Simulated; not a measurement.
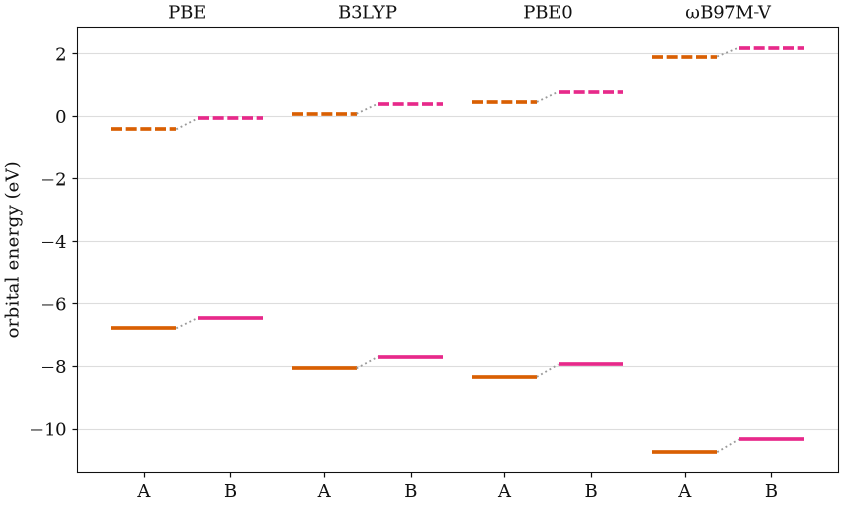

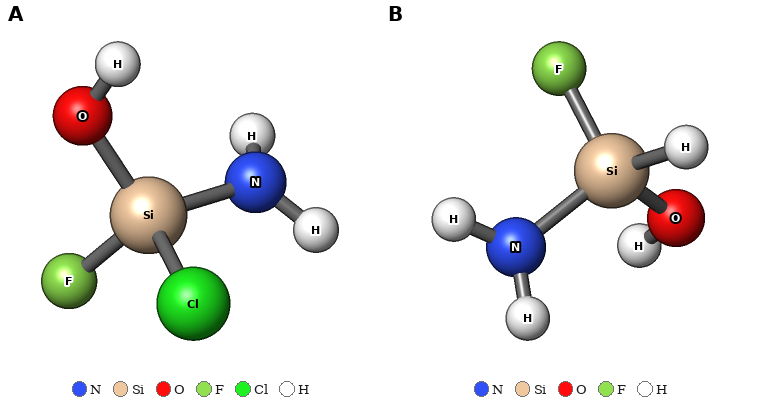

One change: A, SiNH₃OClF (SMILES N[Si@@](O)(F)Cl), becomes B, SiNH₄OF (SMILES N[Si@@H](O)F). Cl on Si is replaced by H. HOMO (solid) and LUMO (dashed) computed in def2-TZVPP at PBE0-D4/def2-TZVP geometries, both minima by their frequencies, gas phase. Empty levels above zero depend strongly on the basis.

### What does the change do to HOMO and LUMO?

PBE: the HOMO rises by 0.33 eV, the LUMO rises by 0.35 eV, and the separation goes from 6.37 to 6.38 eV. B3LYP: the HOMO rises by 0.37 eV, the LUMO rises by 0.32 eV, and the separation goes from 8.15 to 8.10 eV. PBE0: the HOMO rises by 0.40 eV, the LUMO rises by 0.33 eV, and the separation goes from 8.80 to 8.73 eV. ωB97M-V: the HOMO rises by 0.41 eV, the LUMO rises by 0.29 eV, and the separation goes from 12.66 to 12.54 eV.

### Do the functionals agree on the effect?

They agree on the direction for both levels; the HOMO shift lies between 0.33 and 0.41 eV and the LUMO shift between 0.29 and 0.35 eV, while the separations themselves differ by up to 6.3 eV between functionals.
